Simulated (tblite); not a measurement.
## Run report: C$_{6}$H$_{14}$B$_{12}$, frequency calculation

C$_{6}$H$_{14}$B$_{12}$, computed with GFN2-xTB harmonic vibrations, gas phase (tblite 0.8.0).

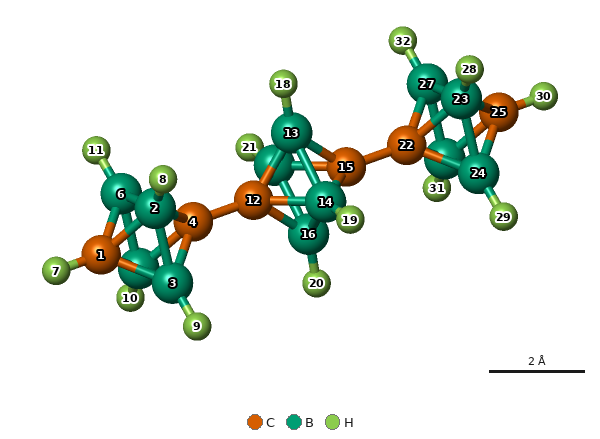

**Figure 1.** The structure as given in the input (ball-and-stick view, seen at a tilt; atoms are numbered from 1 in the order of the input). Bond lengths as drawn: B–B 1.69 to 1.70 Å, B–C 1.63 to 1.64 Å, B–H 1.16 Å, C–C 1.45 Å and C–H 1.08 Å.

**Input file**
```
{"job": {"kind": "ir", "xc": "GFN2-xTB", "basis": "xTB"}, "charge": 0, "multiplicity": 1}
C      4.771378    -0.001331    -0.001589
B      3.672071     0.000389     1.197924
B      3.673755     1.198997    -0.000670
C      2.560259     0.000381    -0.000651
B      3.671106     0.000243    -1.199518
B      3.672233    -1.199178    -0.000197
H      5.848386    -0.001395    -0.002452
H      3.679006    -0.000081     2.360231
H      3.676882     2.361576    -0.001384
H      3.674714    -0.000515    -2.361845
H      3.675104    -2.361730    -0.000074
C      1.111785     0.000578     0.000250
B     -0.001188    -0.706167     0.967712
B      0.000343     0.967295     0.708222
C     -1.112788     0.001135     0.000464
B     -0.001605     0.708440    -0.966041
B     -0.000052    -0.966042    -0.706187
H      0.000011    -1.392519     1.905642
H     -0.000041     1.904934     1.394902
H     -0.000051     1.395580    -1.903661
H     -0.000006    -1.903444    -1.393256
C     -2.560948     0.001279     0.001063
B     -3.672929     0.001702     1.200520
B     -3.672529     1.199681    -0.000152
C     -4.771604     0.001008     0.001344
B     -3.673331     0.000064    -1.198442
B     -3.671844    -1.197509     0.001881
H     -3.676485     0.002107     2.363321
H     -3.677635     2.362031     0.000808
H     -5.848554     0.001166    -0.000146
H     -3.677692     0.000036    -2.361278
H     -3.676883    -2.359750     0.002269
```

The first line tells a small driver script what to run in tblite; the rest is the geometry in Å.

Command:
```bash
OMP_NUM_THREADS=1 python <driver script> task.json out
```

**Log**
```
mode    cm-1     km/mol
  1      -4.3      0.00
  2      13.7      0.04
  3      55.9      0.08
  4      56.3      0.09
  5     133.3      0.01
  6     133.7      0.00
  7     234.9      0.01
  8     235.2      0.04
  9     245.2      0.02
 10     301.6      0.00
 11     302.2      0.00
 12     337.8     14.95
 13     338.2     14.06
 14     355.4      0.01
 15     362.1      0.00
 16     366.5      0.02
 17     426.3      0.54
 18     465.6      0.00
 19     466.1      0.00
 20     494.1      0.12
 21     494.2      0.10
 22     572.1      0.01
 23     575.0      0.02
 24     579.7      0.02
 25     719.7      6.82
 26     720.3     20.73
 27     720.5     24.75
 28     720.8     19.26
 29     721.2      0.55
 30     722.4      5.03
 31     739.0      0.35
 32     741.0      0.13
 33     741.8    402.04
 34     743.2      0.16
 35     745.1      0.49
 36     747.5      0.01
 37     749.1      0.14
 38     753.3      0.04
 39     769.0      0.00
 40     769.1      0.00
 41     777.5      3.17
 42     784.2      1.54
 43     784.3      1.12
 44     801.6      0.00
 45     801.8      0.00
 46     808.7      0.01
 47     809.0      0.00
 48     810.0      0.01
 49     810.0      0.04
 50     818.3      0.00
 51     818.4      0.01
 52     821.5      0.34
 53     827.8      0.07
 54     828.0      0.06
 55     829.5      0.05
 56     829.8      0.08
 57     832.4      0.03
 58     839.1      0.01
 59     904.9     13.98
 60     949.5      0.00
 61     967.6      0.98
 62     967.8      0.88
 63     968.4      0.00
 64     968.6      0.02
 65    1058.2      0.16
 66    1058.5      0.07
 67    1090.1      0.01
 68    1090.4      0.02
 69    1092.6      0.05
 70    1092.9      0.02
 71    1111.6    303.18
 72    1115.7      0.09
 73    1128.2      0.37
 74    1135.7      0.01
 75    1443.1      3.09
 76    1455.5      0.01
 77    2698.1      2.92
 78    2699.2    119.66
 79    2699.6      1.60
 80    2701.5     89.20
 81    2702.5     21.47
 82    2703.4     14.81
 83    2703.9     20.40
 84    2706.8    540.52
 85    2707.9    518.29
 86    2712.1      2.70
 87    2713.6     28.27
 88    2720.2      0.55
 89    3095.6    132.69
 90    3096.6     62.03
```

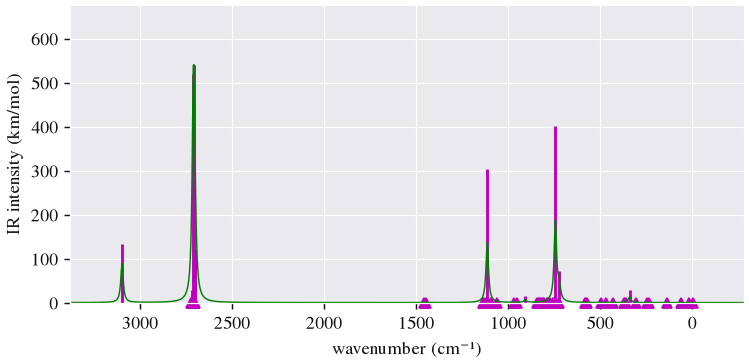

**Figure 2.** Harmonic infrared spectrum, unscaled: sticks (degenerate modes added up, dark ones marked on the axis) with a Lorentzian envelope of 16 cm⁻¹ full width, scaled to the tallest stick. 90 modes from 4i to 3097 cm⁻¹, none imaginary beyond the noise of the force constants (under 8i cm⁻¹). The strongest line is at 2707 cm⁻¹ (541 km/mol).

**Summary**

```csv
quantity,value
outcome,converged
total energy,−944.7701 eV
zero-point energy,131.8920 kcal/mol
hardware,"1 CPU thread, shared host"
wall time,6.4 s
peak memory,0.16 GiB
```

Hardware: one thread of Intel Xeon Platinum 8259CL. The machine was shared with other jobs.
